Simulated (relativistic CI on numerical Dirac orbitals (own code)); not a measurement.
## Run report: Ta⁴⁺, relativistic CI calculation

- system: Ta⁴⁺.
- method: Dirac-Coulomb-Breit CI, KLI orbitals optimised for each configuration, model QED (radiative potential, 1s self-energy scaled to tabulated hydrogen-like ionisation energies), valence Slater integrals scaled by 0.65, one configuration in a parametric crystal field (relativistic CI on numerical Dirac orbitals, in-house)

## Input
```
atom Ta  Z=73  charge=4  electrons=69
nucleus A=181  rms_radius_fm=5.3507
hamiltonian dirac-coulomb  breit=on  qed=on  c_scale=1
orbitals kli  potential=per-configuration
slater_scale 0.65
correlation none
mixing on
configurations
  [Xe] 4f14 5d
end
crystal_field Oh 10Dq=62900
```

The program writes its results to a structured record and prints no log; tables and figures of this report are taken from that record.

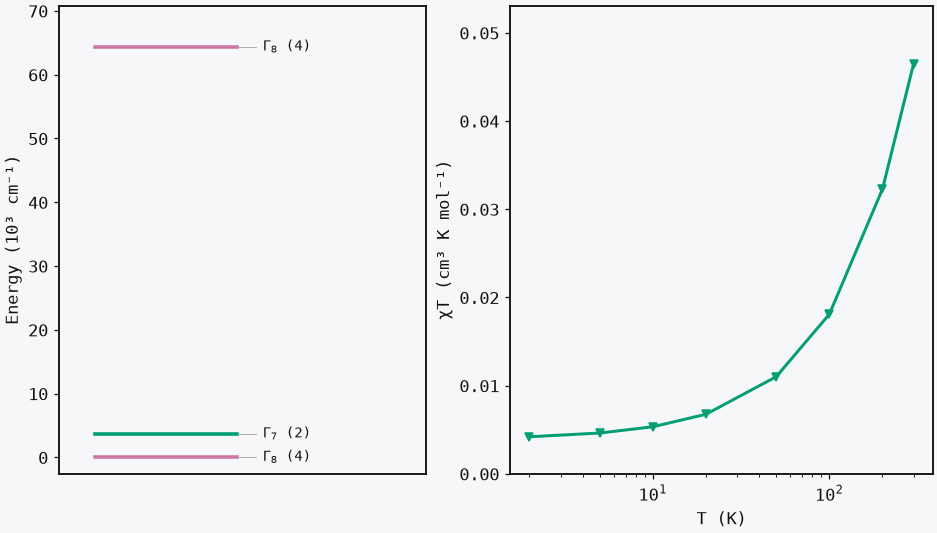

Figure 1. Crystal-field levels of Ta⁴⁺ (5d) in a cubic field. Labels give the double-group representation and, in brackets, the degeneracy; the lowest 3 of 3 levels are drawn. One open-shell configuration in a parametric field without covalency; powder susceptibility by Van Vleck's formula. Octahedral, |10Dq| = 62,900 cm⁻¹. The ground level is Γ₈, a quartet, with total spin S = 0.50 (from expectation values). The next level lies at 3,670 cm⁻¹ (Γ₇). The field lowers the ground state by 22,900 cm⁻¹ against the free ion. χT is close to 0 cm³ K mol⁻¹ at 2 K, 0.0110 at 50 K and 0.0465 at 300 K, an effective moment of 0.61 μB at room temperature.

## Summary

| quantity | value |
| --- | --- |
| outcome | converged |
| levels computed | 3 |
| hardware | 1 CPU thread, shared host |
